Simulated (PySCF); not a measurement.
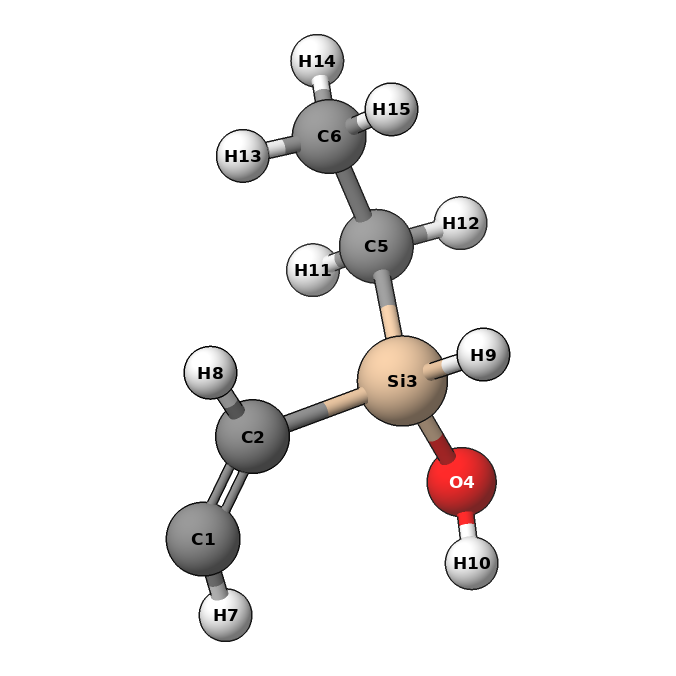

Charge 0, doublet. The geometry was computed by an optimisation with GFN2-xTB. No frequency run is at hand to confirm it as a minimum. Level of theory: UKS B3LYP, pcH-1 on C H O Si, non-relativistic (PySCF 2.14.0). Fermi-contact and spin-dipolar terms alone, no spin-orbit part.

Question. Which nucleus has the largest dipolar (anisotropic) hyperfine coupling?

Answer. 13C at C1: principal values −76.4, −56.5, 133.0 MHz.

List the isotropic and dipolar parts for the nuclei with the largest dipolar parts, one of each equivalent set.

| atom | isotope | a_iso (MHz) | dipolar part (MHz) |
| --- | --- | --- | --- |
| C1 | 13C | 313.6 | −76.4, −56.5, 133.0 |
| H7 | 1H | 66.1 | −29.7, −6.9, 36.6 |
| Si3 | 29Si | −110.2 | −28.6, 14.1, 14.4 |
| C2 | 13C | −32.0 | −19.9, 0.2, 19.7 |
| H8 | 1H | 151.5 | −7.1, −5.7, 12.8 |
| H10 | 1H | 0.1 | −2.3, −1.5, 3.8 |
| H9 | 1H | 13.2 | −2.1, −0.9, 3.0 |
| H11 | 1H | −0.2 | −1.4, −0.6, 2.0 |

The geometry is semi-empirical. Around Si such bond lengths and angles can be off by a tenth of an ångström or more and by several degrees, and values that hang on the shape move with them.

Timing: the PySCF run behind this (15 atoms in its input) took 63 s (wall time) on one thread of Arm Neoverse V2, with a peak memory of 0.91 GiB. The host was shared, so the time is rough.
